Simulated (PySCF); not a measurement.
# Run report: C8H11N, single-point calculation

System: C8H11N (n,n-dimethylaniline), SMILES CN(C)c1ccccc1.
Method: BLYP/def2-SVP, RKS (PySCF 2.14.0).

The geometry comes from this level: PBE0-D4/def2-TZVP.

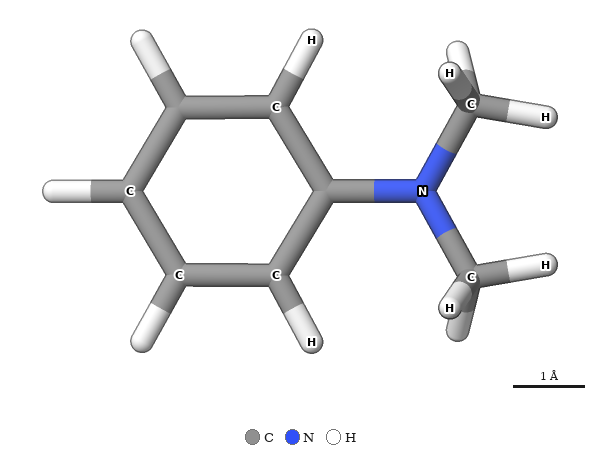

Fig. 1: The input geometry (stick view, seen on its broad side).

### The input (run.py)
```python
from pyscf import gto, dft

molecule = gto.M(
    atom='''
C    0.936040  -0.041650  -2.180830
N    0.912850  -0.505230  -0.819660
C    2.138040  -1.000000  -0.251930
C   -0.087710  -0.068710   0.020630
C   -1.203980   0.624750  -0.474320
C   -2.220010   1.030540   0.372570
C   -2.164540   0.776470   1.734280
C   -1.058480   0.107660   2.235420
C   -0.033040  -0.305720   1.403640
H    1.035980   1.050910  -2.259800
H    0.026680  -0.334930  -2.713080
H    1.778050  -0.498850  -2.698610
H    2.800540  -1.317500  -1.055910
H    1.954690  -1.870930   0.383710
H    2.665840  -0.246750   0.351410
H   -1.282680   0.851020  -1.528730
H   -3.068440   1.561240  -0.045690
H   -2.962350   1.099270   2.391650
H   -0.983410  -0.095360   3.298230
H    0.815910  -0.816250   1.837030
''',
    verbose=3,
    max_memory=1860,
    spin=0,
    basis='def2-svp',
)

calc0 = dft.RKS(molecule)
calc0.xc = 'blyp'
calc0.grids.level = 5
calc0.conv_tol = 1e-10
calc0.kernel()
if not calc0.converged:
    calc0 = calc0.newton().run(calc0.mo_coeff, calc0.mo_occ)

e_tot = calc0.e_tot
print('E(%s) = %.9f' % ('BLYP', e_tot))
```

Launched with:
```bash
OMP_NUM_THREADS=1 python run.py
```

### What the program printed
```
converged SCF energy = -365.760541665816
E(BLYP) = -365.760541666
```

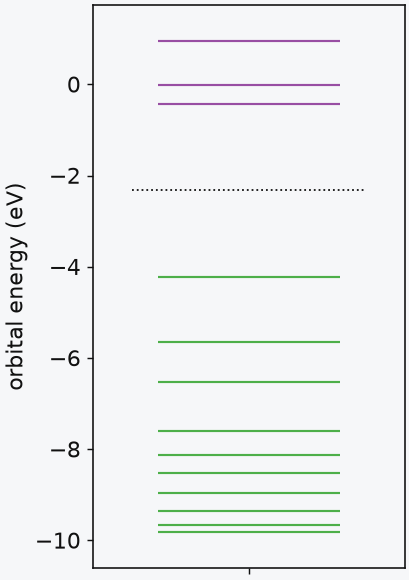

Fig. 2: Orbital energies near the frontier; the dotted line parts filled from empty levels, and levels within 0.02 eV of each other stand side by side. Highest filled −4.23 eV, lowest empty −0.42 eV, 3.81 eV apart.

### Summary

- outcome: converged
- total energy: −365.760542 hartree
- basis functions: 181
- HOMO: −4.23 eV
- LUMO: −0.42 eV
- dipole moment: 2.11 D
- hardware: 1 thread of Intel Xeon @ 2.70GHz, 189 GiB of memory available, shared host
- wall time: 1.7 min
- peak memory: 1.7 GiB
